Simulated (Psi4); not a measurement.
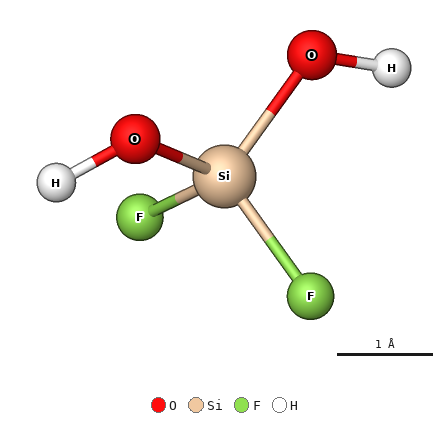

**Figure 1.** The structure as given in the input (ball-and-stick view, seen at a tilt). Bond lengths as drawn: F–Si 1.58 Å, H–O 0.96 Å and O–Si 1.61 Å.

## SiH₂O₂F₂: property calculation

SiH₂O₂F₂, computed with BP86/cc-pVTZ, RKS (Psi4 1.11).

The geometry comes from this level: PBE0-D4/def2-TZVP.

Input file (f2h2o2si.py)
```python
import psi4

psi4.set_memory(1600000000)
psi4.set_num_threads(1)
psi4.core.set_output_file('psi4.out', False)

m = psi4.geometry("""
O     -2.12216244     0.83866045     1.68280111
Si    -0.02097596    -0.03420404    -0.33504844
O      2.49670616    -0.73056812     1.22208588
F     -0.91368258    -2.38615718    -1.95322092
F      0.44975482     2.13879203    -2.33589046
H     -3.45687600     1.93186702     1.13799307
H      3.68288724    -1.88689154     0.49510824
units au
symmetry c1
""")

options = {'basis': 'cc-pVTZ', 'reference': 'rks', 'puream': True, 'scf_type': 'df', 'dft_radial_points': 50, 'dft_spherical_points': 194}
psi4.set_options(options)

E, wfn = psi4.energy("bp86", return_wfn=True)
psi4.oeprop(wfn, "DIPOLE", "QUADRUPOLE", "MULLIKEN_CHARGES", "LOWDIN_CHARGES")
print(f'bp86 energy: {E:.10f} Eh')
```

Machine: 1 thread of Intel Xeon (Granite Rapids), 12 GiB of memory available, shared host.

Launched with:
```bash
python f2h2o2si.py
```

The program's output
```
=> Loading Basis Set <=

    Name: CC-PVTZ
    Role: ORBITAL
    Keyword: BASIS

         ---------------------------------------------------------
                                   SCF
                              RKS Reference
                        1 Threads,   1525 MiB Core
         ---------------------------------------------------------

  ==> Geometry <==

    Molecular point group: c1
    Full point group: C1

    Geometry (in Bohr), charge = 0, multiplicity = 1:

       Center              X                  Y                   Z               Mass
    ------------   -----------------  -----------------  -----------------  -----------------
         O           -2.090334274545     0.877490639540     2.110395928047    15.994914619570
         SI           0.010852205455     0.004626149540     0.092546378047    27.976926534650
         O            2.528534325455    -0.691737930460     1.649680698047    15.994914619570
         F           -0.881854414545    -2.347326990460    -1.525626101953    18.998403162730
         F            0.481582985455     2.177622219540    -1.908295641953    18.998403162730
         H           -3.425047834545     1.970697209540     1.565587888047     1.007825032230
         H            3.714715405455    -1.848061350460     0.922703058047     1.007825032230

  Running in c1 symmetry.

  Rotational constants: A =      0.13719  B =      0.13704  C =      0.12982 [cm^-1]
  Rotational constants: A =   4112.90185  B =   4108.47935  C =   3891.76190 [MHz]
  Nuclear repulsion =  270.470000842260276

  Charge       = 0
  Multiplicity = 1
  Electrons    = 50
  Nalpha       = 25
  Nbeta        = 25

  ==> Algorithm <==

  SCF Algorithm Type is DF.
  DIIS enabled.
  MOM disabled.
  Fractional occupation disabled.
  Guess Type is SAD.
  Energy threshold   = 1.00e-06
  Density threshold  = 1.00e-06
  Integral threshold = 1.00e-12

  ==> Primary Basis <==

  Basis Set: CC-PVTZ
    Blend: CC-PVTZ
    Number of shells: 64
    Number of basis functions: 182
    Number of Cartesian functions: 209
    Spherical Harmonics?: true
    Max angular momentum: 3

  ==> DFT Potential <==

   => LibXC <=

    Version 7.1.2

   => Composite Functional: BP86 <=

    BP86 GGA Exchange-Correlation Functional

    Deriv               =              1
    GGA                 =           TRUE
    Meta                =          FALSE

    Exchange Hybrid     =          FALSE
    MP2 Hybrid          =          FALSE

   => Exchange Functionals <=

    1.0000     XC_GGA_X_B88

   => Correlation Functionals <=

    1.0000     XC_GGA_C_P86

   => LibXC Density Thresholds  <==

    XC_GGA_C_P86:  1.00E-15
    XC_GGA_X_B88:  1.00E-15

   => Molecular Quadrature <=

    Radial Scheme          =       TREUTLER
    Pruning Scheme         =           NONE
    Nuclear Scheme         =       TREUTLER

    Blocking Scheme        =         OCTREE
    BS radius alpha        =              1
    Pruning alpha          =              1
    Radial Points          =             50
    Spherical Points       =            194
    Total Points           =          66178
    Total Blocks           =            577
    Max Points             =            255
    Max Functions          =            182
    Weights Tolerance      =       1.00E-15

   => Loading Basis Set <=

    Name: (CC-PVTZ AUX)
    Role: JKFIT
    Keyword: DF_BASIS_SCF

  ==> Integral Setup <==

  DFHelper Memory: AOs need 0.129 GiB; user supplied 0.868 GiB.
  SCF_SUBTYPE=INCORE selected. In-core MEM_DF algorithm will be used.
  Using in-core AOs.

  ==> MemDFJK: Density-Fitted J/K Matrices <==

    J tasked:                   Yes
    K tasked:                    No
    wK tasked:                   No
    Memory [MiB]:               889
    Algorithm:                 Core
    Schwarz Cutoff:           1E-12
    Mask sparsity (%):       2.0227
    Fitting Condition:        1E-10

   => Auxiliary Basis Set <=

  Basis Set: (CC-PVTZ AUX)
    Blend: CC-PVTZ-JKFIT
    Number of shells: 157
    Number of basis functions: 497
    Number of Cartesian functions: 599
    Spherical Harmonics?: true
    Max angular momentum: 4

  Cached 100.0% of DFT collocation blocks in 0.249 [GiB].

  Minimum eigenvalue in the overlap matrix is 1.6224344040E-03.
  Reciprocal condition number of the overlap matrix is 3.1422090332E-04.
    Using symmetric orthogonalization.

  ==> Pre-Iterations <==

  SCF Guess: Superposition of Atomic Densities via on-the-fly atomic UHF (no occupation information).

   -------------------------
    Irrep   Nso     Nmo
   -------------------------
     A        182     182
   -------------------------
    Total     182     182
   -------------------------

  ==> Iterations <==

                           Total Energy        Delta E     RMS |[F,P]|

   @DF-RKS iter SAD:  -640.74784912999723   -6.40748e+02   0.00000e+00
   @DF-RKS iter   1:  -640.79190710614535   -4.40580e-02   6.57957e-03 ADIIS/DIIS
   @DF-RKS iter   2:  -639.58734680945133    1.20456e+00   1.16291e-02 ADIIS/DIIS
   @DF-RKS iter   3:  -641.21923929136949   -1.63189e+00   1.39808e-03 ADIIS/DIIS
   @DF-RKS iter   4:  -641.23518647499657   -1.59472e-02   8.42731e-04 ADIIS/DIIS
   @DF-RKS iter   5:  -641.24121407978635   -6.02760e-03   1.59305e-04 ADIIS/DIIS
   @DF-RKS iter   6:  -641.24147493364876   -2.60854e-04   3.11265e-05 DIIS
   @DF-RKS iter   7:  -641.24148746646119   -1.25328e-05   6.93082e-06 DIIS
   @DF-RKS iter   8:  -641.24148806154039   -5.95079e-07   1.05999e-06 DIIS
   @DF-RKS iter   9:  -641.24148807271524   -1.11748e-08   1.01217e-07 DIIS
  Energy and wave function converged.

  ==> Post-Iterations <==

   Electrons on quadrature grid:
      Ntotal   =   49.9999780559 ; deviation = -2.194e-05

    Orbital Energies [Eh]
    ---------------------

    Doubly Occupied:

       1A    -65.556912     2A    -24.281191     3A    -24.281174
       4A    -18.794860     5A    -18.794853     6A     -5.138437
       7A     -3.550442     8A     -3.550213     9A     -3.548172
      10A     -1.112712    11A     -1.091591    12A     -0.956136
      13A     -0.940161    14A     -0.557190    15A     -0.481323
      16A     -0.480169    17A     -0.445039    18A     -0.410397
      19A     -0.402382    20A     -0.384393    21A     -0.370292
      22A     -0.344933    23A     -0.331053    24A     -0.312878
      25A     -0.305650

    Virtual:

      26A     -0.016676    27A      0.024634    28A      0.068195
      29A      0.090860    30A      0.118577    31A      0.121851
      32A      0.221119    33A      0.222663    34A      0.235753
      35A      0.264936    36A      0.303111    37A      0.336682
      38A      0.349062    39A      0.399925    40A      0.405657
      41A      0.448594    42A      0.454177    43A      0.549429
      44A      0.562907    45A      0.570081    46A      0.585906
      47A      0.617624    48A      0.649467    49A      0.669070
      50A      0.729740    51A      0.768460    52A      0.776994
      53A      0.789719    54A      0.833571    55A      0.849900
      56A      0.870168    57A      0.880099    58A      0.933325
      59A      0.988446    60A      0.999595    61A      1.001377
      62A      1.057330    63A      1.067304    64A      1.083998
      65A      1.101378    66A      1.105473    67A      1.153942
      68A      1.186627    69A      1.248486    70A      1.287791
      71A      1.314611    72A      1.317179    73A      1.385032
      74A      1.444334    75A      1.529778    76A      1.632879
      77A      1.688156    78A      1.725683    79A      1.790961
      80A      1.803015    81A      1.832860    82A      1.927020
      83A      1.982885    84A      1.994021    85A      2.031911
      86A      2.138087    87A      2.138735    88A      2.163301
      89A      2.209310    90A      2.252383    91A      2.407243
      92A      2.435308    93A      2.438114    94A      2.479642
      95A      2.498506    96A      2.585799    97A      2.598601
      98A      2.617869    99A      2.677711   100A      2.759126
     101A      2.772088   102A      3.145017   103A      3.151736
     104A      3.169923   105A      3.182631   106A      3.392372
     107A      3.438878   108A      3.510037   109A      3.641652
     110A      3.659136   111A      3.660998   112A      3.678591
     113A      3.742588   114A      3.811624   115A      3.911670
     116A      4.003701   117A      4.073218   118A      4.146039
     119A      4.196382   120A      4.332181   121A      4.463789
     122A      4.530439   123A      4.542730   124A      4.551602
     125A      4.588029   126A      4.638979   127A      4.856429
     128A      4.881563   129A      5.001377   130A      5.038584
     131A      5.056001   132A      5.124949   133A      5.217603
     134A      5.276342   135A      5.321961   136A      5.343334
     137A      5.385134   138A      5.390163   139A      6.264834
     140A      6.281399   141A      6.351056   142A      6.385374
     143A      6.408742   144A      6.416008   145A      6.424319
     146A      6.450032   147A      6.508533   148A      6.509258
     149A      6.532306   150A      6.552906   151A      6.701114
     152A      6.710597   153A      6.719661   154A      6.723164
     155A      6.726194   156A      6.743772   157A      6.750435
     158A      6.756893   159A      6.777667   160A      6.783720
     161A      6.784960   162A      6.796922   163A      6.839911
     164A      6.849389   165A      6.890179   166A      6.901086
     167A      7.092151   168A      7.146235   169A      8.138476
     170A      8.142148   171A      8.169198   172A      8.222105
     173A      8.440585   174A      8.465392   175A      8.502643
     176A      8.526731   177A      8.596531   178A      8.601710
     179A     10.722081   180A     10.789195   181A     10.951821
     182A     11.228102

    Final Occupation by Irrep:
              A
    DOCC [    25 ]
    NA   [    25 ]
    NB   [    25 ]

  @DF-RKS Final Energy:  -641.24148807271524

   => Energetics <=

    Nuclear Repulsion Energy =            270.4700008422602764
    One-Electron Energy =               -1427.7505818527336032
    Two-Electron Energy =                 576.0685415773714340
    DFT Exchange-Correlation Energy =     -60.0294486396134346
    Empirical Dispersion Energy =           0.0000000000000000
    VV10 Nonlocal Energy =                  0.0000000000000000
    Total Energy =                       -641.2414880727152422

Computation Completed

Properties will be evaluated at   0.000000,   0.000000,   0.000000 [a0]

Properties computed using the SCF density matrix

 Multipole Moments:

 ------------------------------------------------------------------------------------
     Multipole            Electronic (a.u.)      Nuclear  (a.u.)        Total (a.u.)
 ------------------------------------------------------------------------------------

 L = 1.  Multiply by 2.5417464519 to convert [e a0] to [Debye]
 Dipole X            :         -0.3525771            0.3447560           -0.0078211
 Dipole Y            :         -0.1494365            0.1460807           -0.0033558
 Dipole Z            :         -3.0269088            2.9592576           -0.0676513
 Magnitude           :                                                    0.0681845

 ------------------------------------------------------------------------------------

	total time  =          4 seconds =       0.07 minutes

Properties will be evaluated at   0.000000,   0.000000,   0.000000 [a0]
OEProp: No title given, name of density matrix used for the following properties is 'SCF density'

 Multipole Moments:

 ------------------------------------------------------------------------------------
     Multipole            Electronic (a.u.)      Nuclear  (a.u.)        Total (a.u.)
 ------------------------------------------------------------------------------------

 L = 1.  Multiply by 2.5417464519 to convert [e a0] to [Debye]
 Dipole X            :         -0.3525771            0.3447560           -0.0078211
 Dipole Y            :         -0.1494365            0.1460807           -0.0033558
 Dipole Z            :         -3.0269088            2.9592576           -0.0676513
 Magnitude           :                                                    0.0681845

 L = 2.  Multiply by 1.3450342976 to convert [e a0^2] to [Debye ang]
 Quadrupole XX       :       -140.5507348          120.7218821          -19.8288527
 Quadrupole XY       :          9.8418133          -14.2123479           -4.3705346
 Quadrupole XZ       :         -0.7255488           -0.0044462           -0.7299951
 Quadrupole YY       :       -133.7122709          109.5550501          -24.1572208
 Quadrupole YZ       :         -1.5807174            1.9020964            0.3213790
 Quadrupole ZZ       :       -142.4277259          114.5462384          -27.8814875
 Traceless XX        :         -1.6538243            5.7808252            4.1270010
 Traceless YY        :          5.1846396           -5.3860067           -0.2013671
 Traceless ZZ        :         -3.5308154           -0.3948185           -3.9256339

 ------------------------------------------------------------------------------------
  Mulliken Charges: (a.u.)
   Center  Symbol    Alpha    Beta     Spin     Total
       1     O     4.14546  4.14546  0.00000 -0.29092
       2    SI     6.66265  6.66265  0.00000  0.67469
       3     O     4.14543  4.14543  0.00000 -0.29086
       4     F     4.62335  4.62335  0.00000 -0.24670
       5     F     4.62334  4.62334  0.00000 -0.24669
       6     H     0.39987  0.39987  0.00000  0.20026
       7     H     0.39989  0.39989  0.00000  0.20021

   Total alpha = 25.00000, Total beta = 25.00000, Total charge = -0.00000

  Lowdin Charges: (a.u.)
   Center  Symbol    Alpha    Beta     Spin     Total
       1     O     3.81829  3.81829  0.00000  0.36342
       2    SI     7.32980  7.32980  0.00000 -0.65960
       3     O     3.81822  3.81822  0.00000  0.36356
       4     F     4.42731  4.42731  0.00000  0.14539
       5     F     4.42729  4.42729  0.00000  0.14542
       6     H     0.58951  0.58951  0.00000 -0.17902
       7     H     0.58958  0.58958  0.00000 -0.17917

  Total alpha = 25.00000, Total beta = 25.00000, Total charge = -0.00000
```

Standard output
```
bp86 energy: -641.2414880727 Eh
```

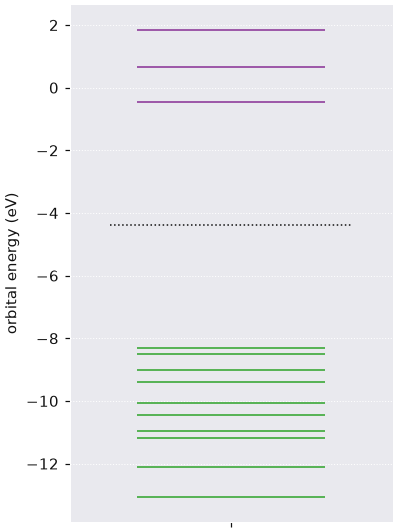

**Figure 2.** Orbital energies near the frontier; the dotted line parts filled from empty levels, and levels within 0.02 eV of each other stand side by side. Highest filled −8.32 eV, lowest empty −0.45 eV, 7.87 eV apart.

Results in brief

```tsv
quantity	value
outcome	converged
total energy	−641.241488 hartree
basis functions	182
HOMO	−8.32 eV
LUMO	−0.45 eV
dipole moment	0.17 D
wall time	4.5 s
peak memory	0.68 GiB
```
